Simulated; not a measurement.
VCrC6N6, 56 atoms, a = 10.36 Å, b = 10.36 Å, c = 10.36 Å, α = 90.00°, β = 90.00°, γ = 90.00°.

Space group Fm-3m; a structure generated by program, which may or may not match a known phase; spin-polarised.

Level of theory: DFT PBE, scalar-relativistic, plane waves, PAW.

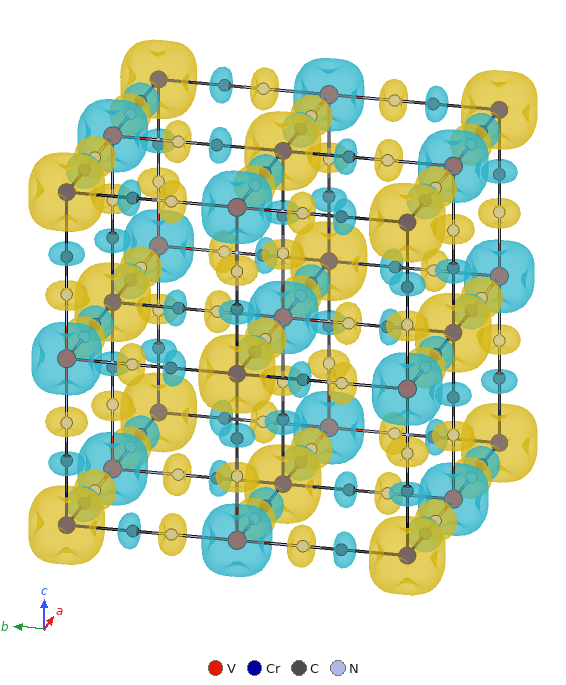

VCrC6N6. Isosurfaces of the spin density (up minus down) at +0.05 (yellow) and −0.05 e/Å³ (cyan), seen at an oblique angle. Sticks mark near contacts.

**Describe the spin distribution.**

The largest spin moments sit on V: −1.1 μB (×4); Cr: +1.9 μB (×4) in one cell of 56 atoms, with smaller moments on other sites: N (up to +0.05 μB): ferrimagnetic (opposed moments on unlike sites) in this solution. The cell of the calculation (14 atoms) carries 1.0 μB of net spin moment.

Run time: the PBE cell relaxation behind this (14 atoms in its input) took 87 s on one thread of Intel Xeon 6975P-C (Granite Rapids), with a peak memory of 0.93 GiB. The host was shared, so the time is rough. The program was a development build.
